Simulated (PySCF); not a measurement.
**C₃H₃F₅S: excited-state calculation**

The run: excited-state calculation of C₃H₃F₅S. Method and program: TDDFT PBE0/def2-SVPD, vertical, gas phase, core orbitals frozen in the response (PySCF 2.14.0).

The geometry comes from this level: GFN2-xTB.

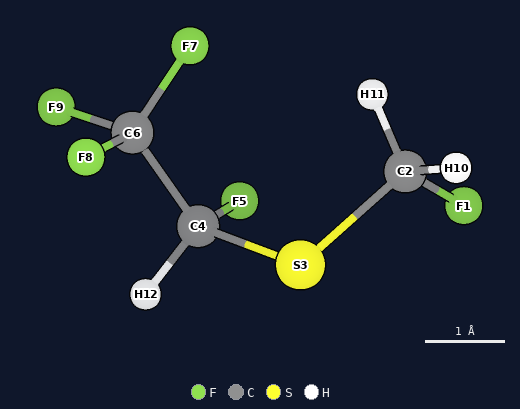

**Figure 1.** The input geometry (ball-and-stick view, seen at a tilt; atoms are numbered from 1 in the order of the input).

### The input
```
{"job": {"kind": "uv", "xc": "PBE0", "basis": "def2-SVPD", "nstates": 6, "ntriplets": 2}, "charge": 0, "multiplicity": 1}
F      2.541342    -0.664904     1.050396
C      1.949006    -0.011024     0.024504
S      0.755310     1.226902     0.630607
C     -0.730995     0.188643     0.907512
F     -0.410634    -1.019992     1.425213
C     -1.528958    -0.018470    -0.389736
F     -0.828628    -0.642434    -1.341066
F     -1.919579     1.155460    -0.890300
F     -2.629117    -0.742545    -0.172241
H      2.717113     0.548032    -0.515423
H      1.453444    -0.744714    -0.613244
H     -1.367106     0.724359     1.622470
```

The first line tells a small driver script what to run in PySCF; the rest is the geometry in Å.

Command:
```bash
OMP_NUM_THREADS=1 python <driver script> task.json out
```

### Log
```
coarse grid: 12176 points
cycle   1  E = -1011.9401086140  dE =  1.324e+00  |g| = 9.913e-01  |ddm| = 4.340e+00
cycle   2  E = -1011.7131005440  dE =  2.270e-01  |g| = 1.560e+00  |ddm| = 2.149e+00
cycle   3  E = -1012.1143286095  dE = -4.012e-01  |g| = 6.801e-02  |ddm| = 1.326e+00
cycle   4  E = -1012.1148094344  dE = -4.808e-04  |g| = 4.616e-02  |ddm| = 1.336e-01
cycle   5  E = -1012.1152496790  dE = -4.402e-04  |g| = 1.007e-02  |ddm| = 6.018e-02
cycle   6  E = -1012.1152675615  dE = -1.788e-05  |g| = 2.374e-03  |ddm| = 1.169e-02
cycle   7  E = -1012.1152685519  dE = -9.904e-07  |g| = 6.084e-04  |ddm| = 2.890e-03
final grid: 119512 points
cycle   8  E = -1012.2313631561  dE = -3.782e-05  |g| = 9.003e-03  |ddm| = 6.638e-02
cycle   9  E = -1012.2313484486  dE =  1.471e-05  |g| = 1.265e-02  |ddm| = 2.258e-02
cycle  10  E = -1012.2313798899  dE = -3.144e-05  |g| = 6.798e-04  |ddm| = 1.257e-02
cycle  11  E = -1012.2313799738  dE = -8.384e-08  |g| = 2.737e-04  |ddm| = 1.307e-03
cycle  12  E = -1012.2313799897  dE = -1.593e-08  |g| = 6.668e-05  |ddm| = 3.974e-04
cycle  13  E = -1012.2313799908  dE = -1.078e-09  |g| = 1.990e-05  |ddm| = 1.294e-04
cycle  14  E = -1012.2313799909  dE = -6.708e-11  |g| = 6.234e-06  |ddm| = 2.415e-05
```

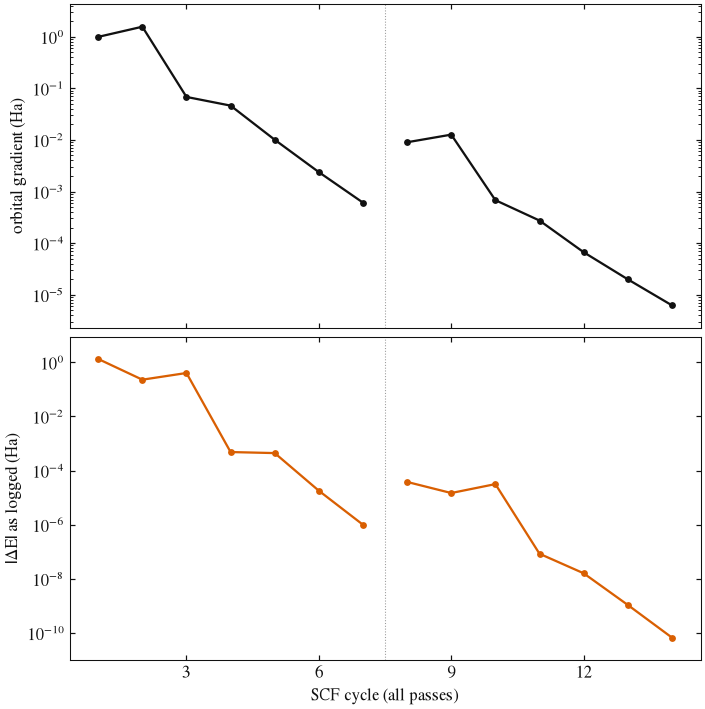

**Figure 2.** Convergence of the self-consistent field: orbital gradient and size of the energy change against the SCF cycle. The dotted line marks the change from a coarse to the final integration grid. The first 7 cycles use a coarse grid, the final grid takes over at cycle 8, and the field converges after 14 cycles in all.

```
converged SCF energy = -1012.2313799909

Static polarisability (au): isotropic 62.463, principal 55.315 59.562 72.512

Singlet excitations
state   eV       nm        f      main configurations
  1   5.9727    207.6   0.00159   H->L 0.96
  2   6.9578    178.2   0.00754   H->L+1 0.94
  3   7.2363    171.3   0.03232   H->L+2 0.95
  4   7.8031    158.9   0.01436   H->L+3 0.74, H-1->L 0.16
  5   8.0219    154.6   0.00658   H->L+5 0.41, H-1->L 0.27, H->L+3 0.16
  6   8.2646    150.0   0.00958   H->L+4 0.67, H->L+5 0.20

Triplet excitations (Tamm-Dancoff, eV): 5.4150 6.0192
```

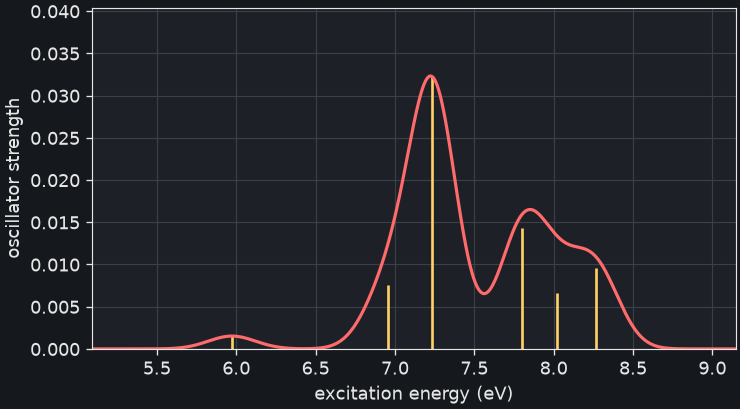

**Figure 3.** Computed excitations as sticks (degenerate states added up, dark ones marked on the axis), with a Gaussian envelope of 0.35 eV full width at half maximum, scaled to the tallest. Of the 6 states the lowest lies at 5.97 eV (f = 0.002); the strongest line is at 7.24 eV, or 171 nm (f = 0.032).

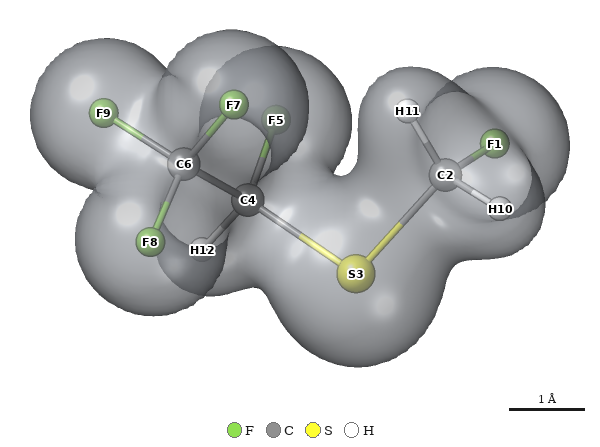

**Figure 4.** Isosurface of the total electron density at 0.2 e/Å³ (grey), seen from the side. At this value the surface is in one piece. On the grid the lowest density along these lines, outside the cores, is 1.9 e/Å³ (C–F, 1.33 Å), 1.8 e/Å³ (C–C, 1.54 Å), 1.2 e/Å³ (C–S, 1.82 Å) and 1.9 e/Å³ (C–H, 1.09 Å).

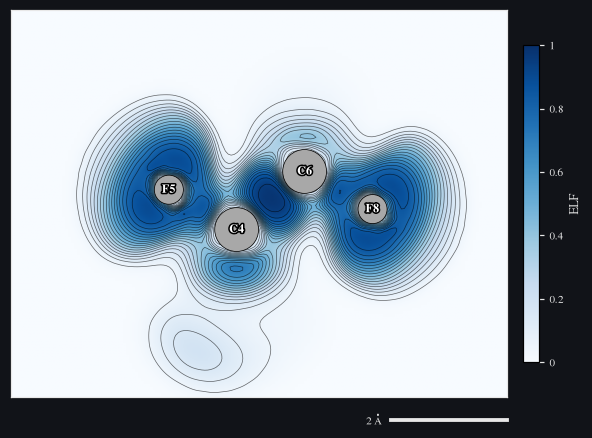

**Figure 5.** ELF on the plane of atoms C4, C6 and F8. Grey discs, where drawn, cover atomic cores. The section cuts through C and F sites. C–C (1.54 Å): the ELF peaks at about 1 between the atoms, as expected for localised, shared-pair bonding.

### Results in brief

| quantity | value |
| --- | --- |
| outcome | converged |
| total energy | −1012.231380 hartree |
| HOMO | −7.97 eV |
| LUMO | −0.23 eV |
| dipole moment | 1.12 D |
| mean polarisability | 62.46 a.u. |
| lowest singlet excitation | 5.97 eV |
| hardware | 1 CPU thread, shared host |
| wall time | 36 s |
| peak memory | 0.86 GiB |

Hardware used: one thread of Arm Neoverse V2. The machine was shared with other jobs.
